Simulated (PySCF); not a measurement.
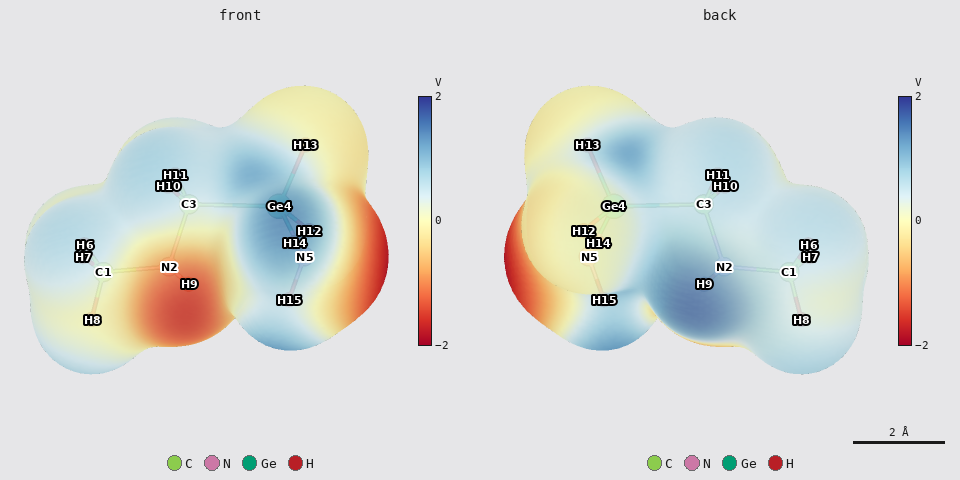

C₂H₁₀GeN₂. The molecular electrostatic potential painted on the density surface at 0.002 e/bohr³, seen from the front and from behind; the colour scale runs from red (negative) to blue (positive).

Geometry: GFN2-xTB.

These are results of PySCF, wB97X-D/def2-SVPD, SCF density, gas phase, not measurements.

```yaml
atoms:
  - { symbol: C, position_ang: [2.2922, 0.4666, 0.0866] }
  - { symbol: N, position_ang: [0.9483, 0.1365, -0.3446] }
  - { symbol: C, position_ang: [0.1366, -0.4329, 0.7153] }
  - { symbol: Ge, position_ang: [-1.6906, -0.7282, -0.0308] }
  - { symbol: N, position_ang: [-2.4210, 0.7422, -0.8011] }
  - { symbol: H, position_ang: [2.8333, -0.3896, 0.5180] }
  - { symbol: H, position_ang: [2.2311, 1.2477, 0.8456] }
  - { symbol: H, position_ang: [2.8582, 0.8485, -0.7621] }
  - { symbol: H, position_ang: [1.0016, -0.5348, -1.1079] }
  - { symbol: H, position_ang: [0.0814, 0.2975, 1.5274] }
  - { symbol: H, position_ang: [0.5706, -1.3495, 1.1405] }
  - { symbol: H, position_ang: [-1.6380, -1.7472, -1.1373] }
  - { symbol: H, position_ang: [-2.6787, -1.1882, 1.0055] }
  - { symbol: H, position_ang: [-2.6888, 1.4778, -0.1612] }
  - { symbol: H, position_ang: [-1.8406, 1.1615, -1.5159] }
```

Where is the surface potential most negative and most positive?

Answer. The most negative region (about −1.8 V) lies over N5, the most positive (about +1.4 V) over H9 and H14. N5 is a likely acceptor of a hydrogen bond.

Timing: the TDDFT wB97X-D/def2-SVPD run behind this (15 atoms in its input) needed 50 s (wall time) on one thread of Arm Neoverse V1, with a peak memory of 0.8 GiB. The host was shared, so the time is rough.
